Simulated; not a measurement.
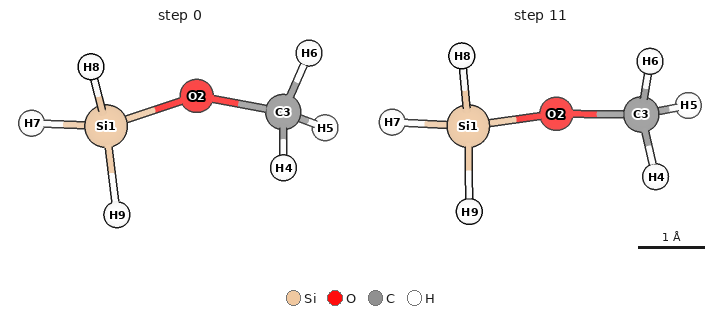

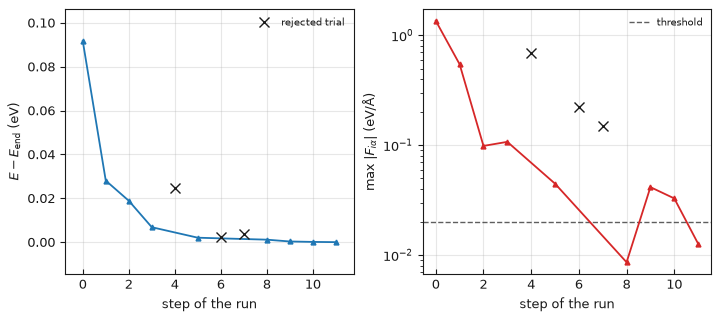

First and last geometry of a relaxation of CH₆OSi, with the history of the run. A ball-and-stick model, seen at a tilt.

The run prepares the start of a later molecular dynamics calculation, from a guessed geometry.

Theory: RKS B3LYP-D4/6-31G* in the program.

Input
```yaml
crystal:
  periodic: [false, false, false]
  atoms:
    - { symbol: Si, position_ang: [0.0, 0.0, 0.0] }
    - { symbol: O, position_ang: [0.0, 0.0, 1.68] }
    - { symbol: C, position_ang: [-1.1112, -0.3437, 2.4945] }
    - { symbol: H, position_ang: [-1.814, -0.9775, 1.9143] }
    - { symbol: H, position_ang: [-0.7584, -0.9037, 3.3856] }
    - { symbol: H, position_ang: [-1.6313, 0.5809, 2.8212] }
    - { symbol: H, position_ang: [1.3768, 0.0, -0.4862] }
    - { symbol: H, position_ang: [-0.6877, 1.1914, -0.4862] }
    - { symbol: H, position_ang: [-0.6877, -1.1914, -0.4862] }
basis:
  gaussian: { orbitals: "6-31G*" }
hamiltonian:
  xc: b3lyp
  dispersion: d4
relax:
  f_tol: 0.02
  max_steps: 40
output:
  orbitals: {}
```

Launched with:
```bash
dft run input.yaml --threads 1 --pin off --max-ram 2048MiB --backend cpu --events-out ev --progress --plain --runs-dir out
```

Q: Read the history and describe the run.

A: It converged. H6 moves most after the best rigid fit: 0.38 Å. By element the largest moves are H 0.38 Å, O 0.30 Å, C 0.05 Å, Si 0.03 Å. Near-neighbour distances that change, for instance: Si1–H8 1.459 → 1.493 Å, Si1–H7 1.460 → 1.481 Å, Si1–O2 1.680 → 1.661 Å, C3–H5 1.110 → 1.094 Å. Among the angles between lasting bonds that change: Si1–O2–C3 125.0° → 121.3°, O2–Si1–H7 109.5° → 106.5°, O2–C3–H4 109.5° → 111.7°. Among other motions, groups turn about O2–C3 by about 40°. The energy falls by 0.092 eV in 8 accepted moves (11 points after the start). Largest force component: 1.4 eV/Å at the start, 0.013 eV/Å at the end. The line search rejected the trial steps at points 4, 6, 7 of the run, counted from 0. The forces were under the threshold at step 8 (counted from 0), but the run went on from there. The run took 29 s on 1 thread of Arm Neoverse V1 (shared host), peak memory 0.13 GiB.
